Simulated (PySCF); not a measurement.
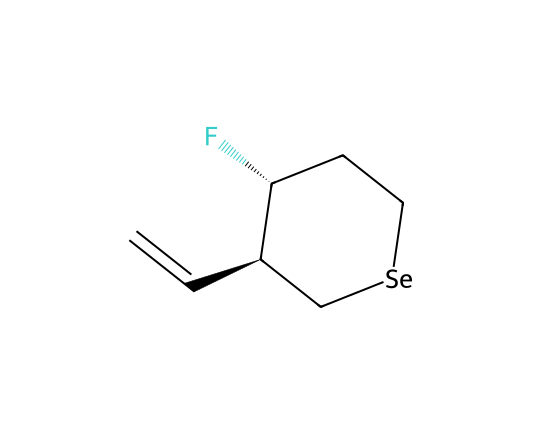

**Give its SMILES.**

C=C[C@@H]1C[Se]CC[C@H]1F

**What is the molecular formula?**

C7H11FSe.

**An optimisation with PBE0-D3(BJ)/def2-SVP gave a structure of which point group?**

C1.

The parts below concern this one geometry. Atoms keep their numbers from picture to picture. Computed geometry: PBE0-D3(BJ)/def2-SVP optimisation. No frequency run is at hand to confirm it as a minimum.

## Shape

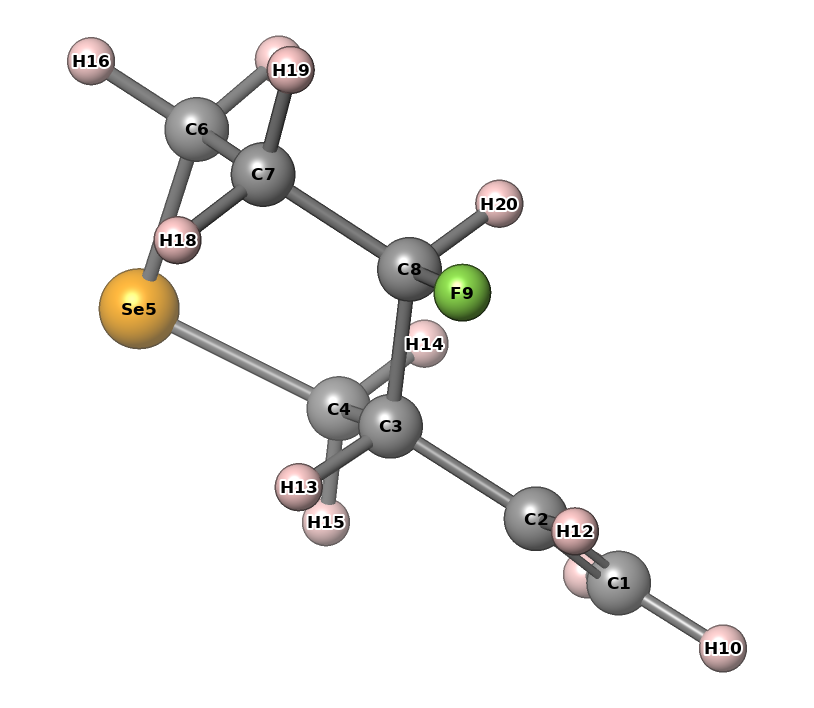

C4 lies behind C3. The molecule seen a little off the C3–C4 bond, C3 in front. Distant atoms are faded towards the background colour. No frequency run is at hand to confirm it as a minimum.

**What is the torsion angle C8–C3–C4–Se5? The sign is positive where the front bond must turn clockwise to cover the back bond.**

−62°, synclinal (gauche). The bonds about C3–C4 are staggered.

## NMR shielding

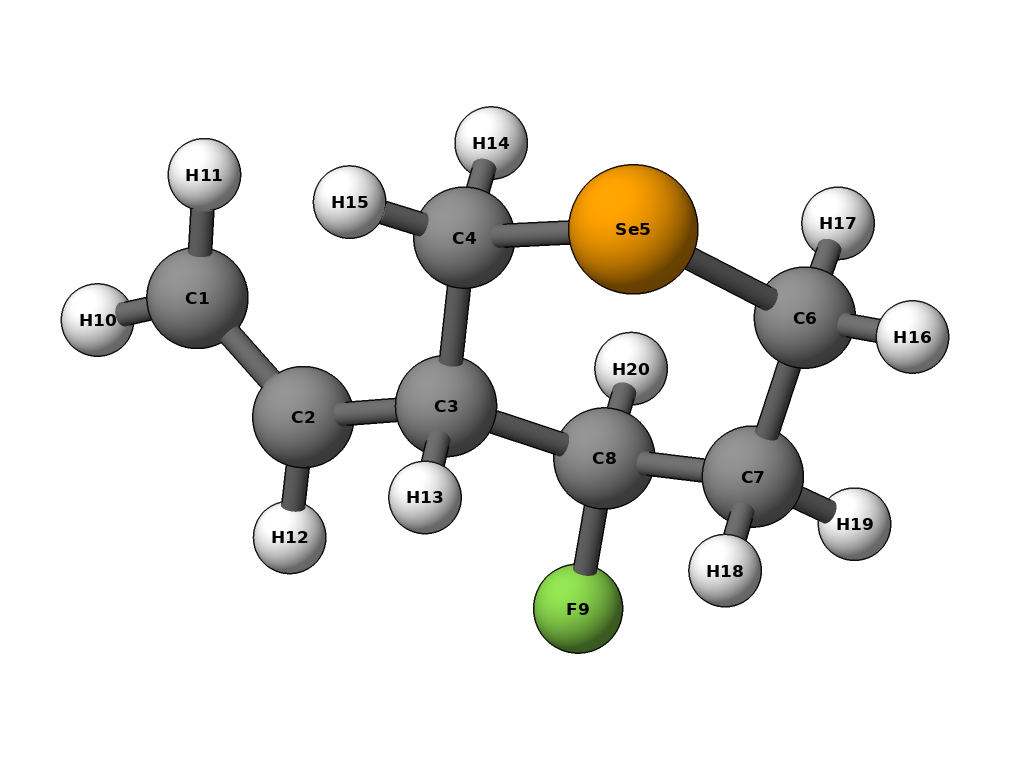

No frequency run is at hand to confirm it as a minimum. Properties computed with GIAO PBE0/pcSseg-1 NMR shielding, non-relativistic, IEF-PCM benzene (PySCF 2.14.0). Principal shieldings σ11 ≤ σ22 ≤ σ33, span Ω = σ33 − σ11, skew κ = 3(σiso − σ22)/Ω.

Give the shielding tensors of the F atoms.

```tsv
atom	σ11	σ22	σ33	σiso	Ω	κ
F9	370.1	377.3	387.4	378.3	17.3	0.16
```

Shieldings and span in ppm.

## Charges

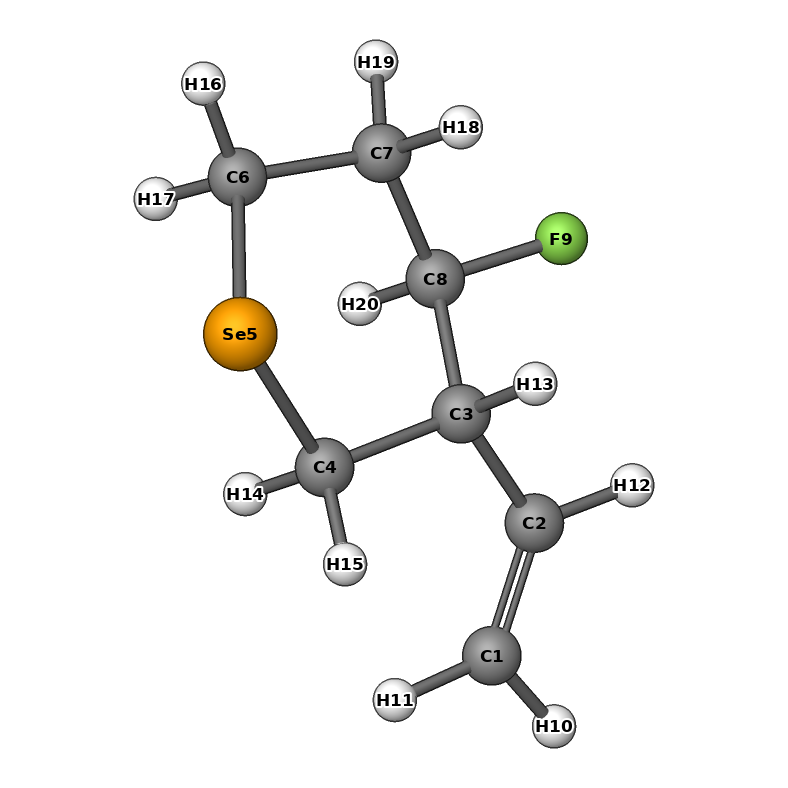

The questions are on ESP-fitted charges. No frequency run is at hand to confirm it as a minimum. Level of theory: PBE0/pcSseg-1 in benzene (IEF-PCM) (PySCF 2.14.0).

List the ESP-fitted charges.

| atom | value (e) |
| --- | --- |
| C1 | −0.39 |
| C2 | −0.38 |
| C3 | 0.43 |
| C4 | −0.59 |
| Se5 | −0.14 |
| C6 | −0.40 |
| C7 | −0.11 |
| C8 | 0.21 |
| F9 | −0.31 |
| H10 | 0.20 |
| H11 | 0.15 |
| H12 | 0.20 |
| H13 | 0.01 |
| H14 | 0.21 |
| H15 | 0.29 |
| H16 | 0.23 |
| H17 | 0.16 |
| H18 | 0.08 |
| H19 | 0.09 |
| H20 | 0.08 |

## Dipole moment

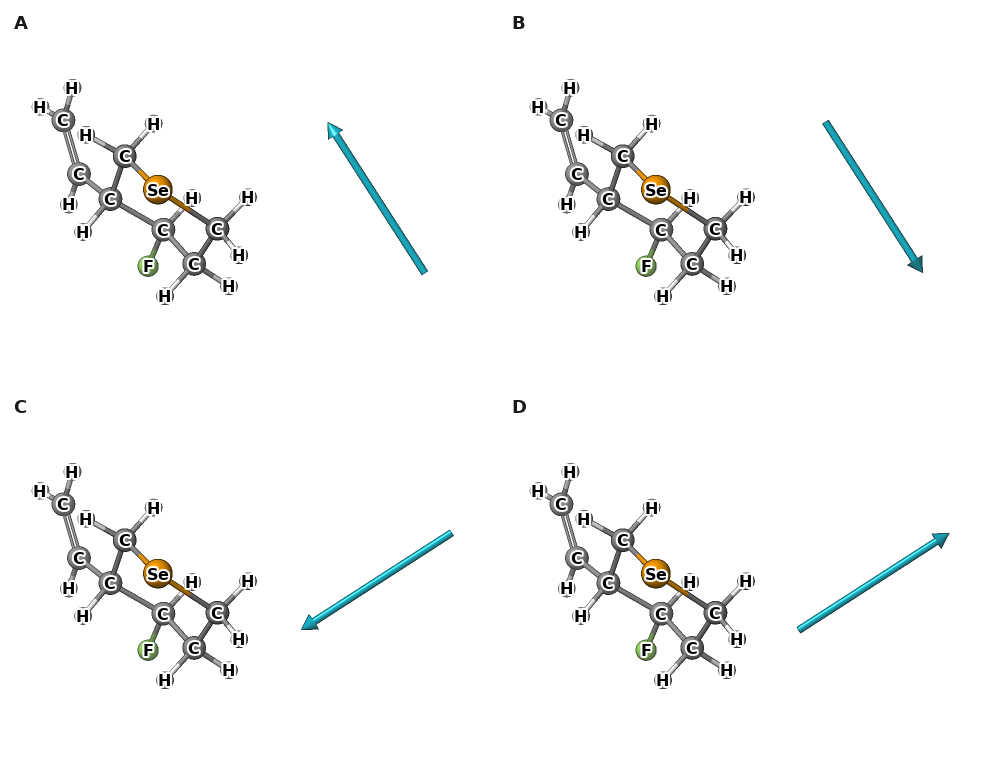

The same molecule four times, each with an arrow. No frequency run is at hand to confirm it as a minimum. Method: PBE0/pcSseg-1 in chloroform (IEF-PCM) (PySCF 2.14.0).

**Which arrow points along the dipole moment, from the negative to the positive end?**

D. The dipole moment is 1.35 D.

Wall-clock times with 20 atoms in the input: PBE0/pcSseg-1 NMR shielding (2 runs), 2.3 to 2.5 min each; PBE0-D3(BJ)/def2-SVP geometry optimisation, 16 min. They ran on one thread (processor not recorded). The times give a sense of scale, and aren't a controlled comparison.
